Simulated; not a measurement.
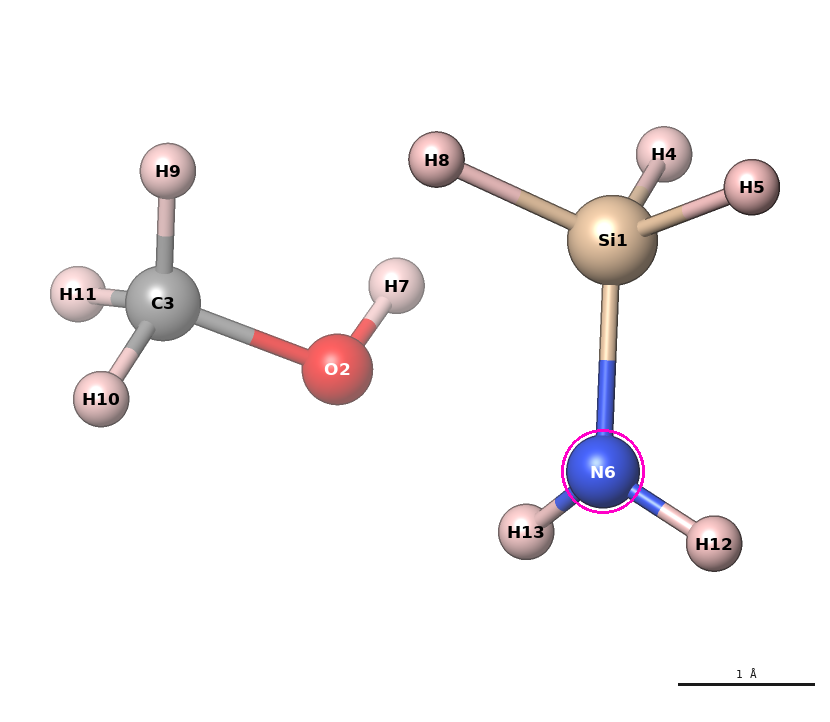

Orthographic view. Distant atoms are faded towards the background colour. Computed geometry: PBE0-D4/def2-TZVP optimisation.

Which atoms are bonded to the circled atom?

The circled atom is N6; it is bonded to Si1, H12, H13.

Of C3 and H10, which is nearer the viewer?

H10; the bond to C3 points away from the viewer, so it looks shorter than its 1.09 Å.

Which two atoms are farthest apart in space?

H5 and H11, 6.28 Å.

Which atom is nearest the viewer?

H5, 1.9 Å in front of the mean position.

The PBE0-D4/def2-TZVP run behind this (13 atoms in its input) took 5.1 min of wall time on 4 threads of Intel Xeon at 2.5 GHz. The host was shared with other jobs. The program was a development build.
